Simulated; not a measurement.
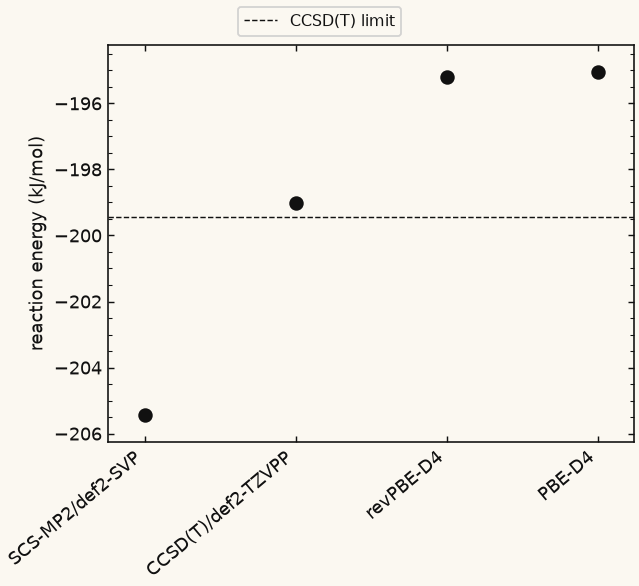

Electronic reaction energy of CH₃BrF₂Hf ([CH3][Hf]([F])([F])[Br]) + HBr (Br) → HfBr₂F₂ ([F][Hf]([F])([Br])[Br]) + CH₄ (C) (SMILES in brackets) at several levels (functionals in def2-TZVPP unless a basis is named), isolated molecules at PBE0-D4 triple-zeta geometries, minima by their frequencies, no zero-point or thermal terms. The line is frozen-core CCSD(T) at the basis limit (MP2 extrapolated from triple and quadruple zeta, plus CCSD(T) less MP2 in a smaller set). The distance of SCS-MP2/def2-SVP and CCSD(T)/def2-TZVPP to the limit includes basis error. Core potentials past Kr.

> What range do the values span, the line included?

From −205.4 kJ/mol (SCS-MP2/def2-SVP) to −195.1 kJ/mol (PBE-D4).

> What do zero-point energy and temperature add?

Zero-point change 13.6 kJ/mol; at 298.15 K and 1 bar the CCSD(T) limit plus thermal terms gives an enthalpy of reaction of −186.7 and a free energy of −180.3 kJ/mol (harmonic PBE0-D4 modes, ideal gas).

Note: no scalar relativity up to krypton; outer-core shells are correlated without core-valence functions, which makes the correlated values less sure; spin-orbit coupling is left out, and with Hf it can shift these values.
